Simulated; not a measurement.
TaH₂OClF₄: several calculations on one system

**1. Relaxation**

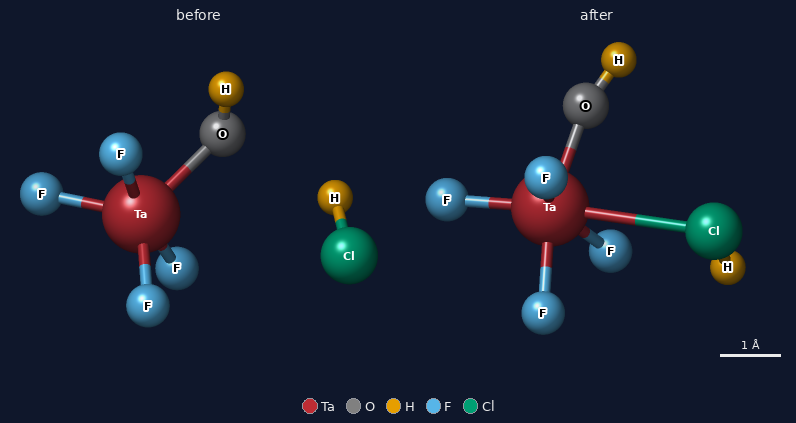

The structure of TaH2OClF4 before (left) and after (right) a relaxation, at one scale.

A ball-and-stick model, seen face on.

The run was meant to prepare an end point of a later path (reaction) calculation, from a guessed geometry; whether the relaxed structure still is that end point isn't judged here.

Computed with an electronic-structure code, RKS PBE0/def2-SVP. Settings: no spin polarisation; force threshold 0.03 eV/Å; at most 50 steps.

Q: What changed between the two?

A: The atom that moves furthest after the best rigid fit is an H atom (1.18 Å). By element the largest moves are H 1.18 Å, O 0.75 Å, Cl 0.73 Å, F 0.70 Å, Ta 0.24 Å. Among the contacts that change: Cl–Ta 3.669 → 2.944 Å, O–Ta 1.972 → 1.875 Å, Cl–H 1.333 → 1.293 Å, F–Ta 1.858 → 1.890 Å. New bonds form, among them: Cl–Ta (3.67 → 2.94 Å). Bond angles that change, for instance: Ta–O–H 116.9° → 161.7°, O–Ta–F 129.9° → 164.3°, F–Ta–F 171.3° → 147.7°. Over 31 accepted moves (39 points after the start) the energy falls by 5.16 kcal/mol. Largest force component: 1.5 eV/Å at the start, 0.011 eV/Å at the end. The line search rejected the trial steps at points 10, 14, 16, 19, 30, 34, 36, 38 of the run, counted from 0. The forces were under the threshold at step 37 (counted from 0), but the run went on from there.

Limits of the set-up: the start holds two separate molecules, 2.2 Å apart at their closest, whose relative position is a soft coordinate and is computed without a dispersion correction.

**2. Relaxation**

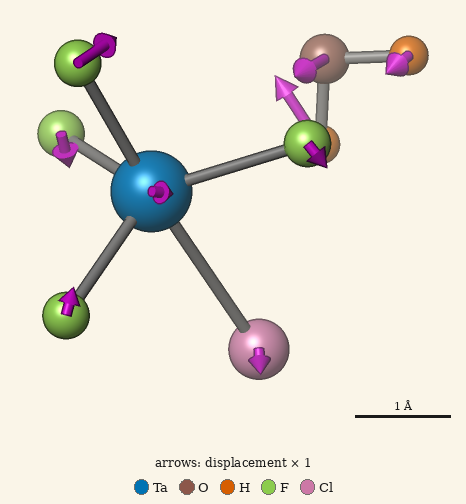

A relaxation of TaH$_{2}$OClF$_{4}$. The starting structure is drawn; purple arrows show the displacements, at their true length. The two geometries are superimposed by the best rigid fit.

A ball-and-stick model, seen from a free direction.

The run was meant to prepare an end point of a later path (reaction) calculation, from a guessed geometry; whether the relaxed structure still is that end point isn't judged here.

These are results of an electronic-structure code, RKS PBE0/def2-SVP, not measurements. Settings: no spin polarisation; force threshold 0.03 eV/Å; at most 50 steps.

Question: What happened in the run?

Answer: After 11 geometry steps the energy has fallen by 18.9 kcal/mol. The largest force component goes from 0.84 to 0.029 eV/Å. The largest move after the best rigid fit is that of an H atom, 0.88 Å. By element the largest moves are H 0.88 Å, F 0.78 Å, O 0.70 Å, Ta 0.33 Å, Cl 0.30 Å. Near-neighbour distances that change, for instance: O–Ta 3.203 → 2.260 Å, H–Ta 3.581 → 2.861 Å, H–Ta 3.212 → 2.868 Å, Cl–Ta 2.436 → 2.354 Å. New bonds form, among them: O–Ta (3.20 → 2.26 Å). Among the angles between lasting bonds that change: F–Ta–F 131.8° → 150.7°, F–Ta–F 115.5° → 104.6°, F–Ta–F 112.7° → 104.6°. Cost: 38 s on 4 threads of Arm Neoverse V2 (shared host), peak memory 0.35 GiB.

Limits of the set-up: the start holds two separate molecules, 2.6 Å apart at their closest, whose relative position is a soft coordinate and is computed without a dispersion correction.

**3. Path**

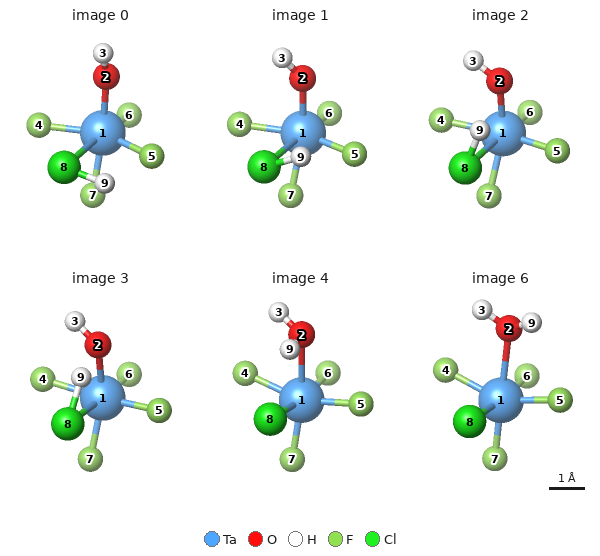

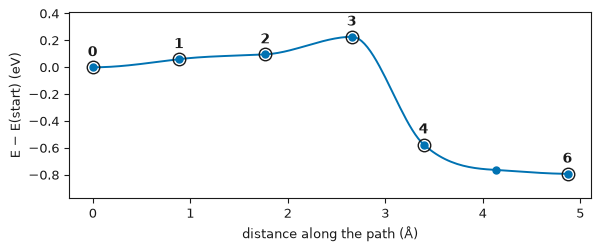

A search for the minimum-energy path of TaH2OClF4 by the nudged elastic band. Images are numbered from 0 (start) to 6 (end). Style: ball-and-stick. Shown from a free direction.

Theory: RKS PBE0/def2-SVP. Run with 5 movable images; climbing image; force threshold 0.05 eV/Å; iteration limit 60; starting path through a guess of the saddle point.

**What happens along the path, and what is the barrier?**

The highest point, image 3, lies 0.23 eV above the start and 1.02 eV above the end; the end is at −0.79 eV relative to the start. A hydrogen atom shifts from one atom to another. Breaking: Cl8–H9 (1.29 → 1.41 at the top → 3.43 Å). Forming: O2–H9 (3.64 → 1.44 at the top → 0.97 Å). The band is converged. At the top, the vibrational analysis gives one imaginary mode (403i cm⁻¹), as a transition state must have.
